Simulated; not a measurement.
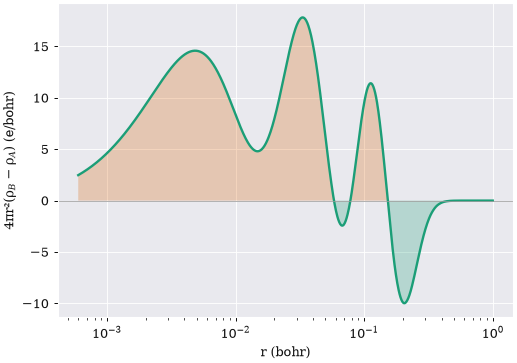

Two nuclei with the same 23 electrons, [Ar] 3d5, were computed: Ac⁶⁶⁺; Po⁶¹⁺. Computed with the in-house radial solver: scalar-relativistic Kohn-Sham, r2SCAN, spin-unpolarised, spherical densities, finite nucleus.

The plot shows the radial density of run B less that of run A; on the logarithmic r axis, areas aren't charges.

Assign A and B and describe the change of the density.

A is Po⁶¹⁺; B is Ac⁶⁶⁺. B holds 1.1 electrons more than A where the difference is positive (most at r = 0.033 bohr) and 1.1 electrons fewer where it is negative (most at r = 0.21 bohr), with no net change. The larger nuclear charge draws every shell in.

Two timed runs behind this took 0.07 s of wall time each, on one thread (processor not recorded).
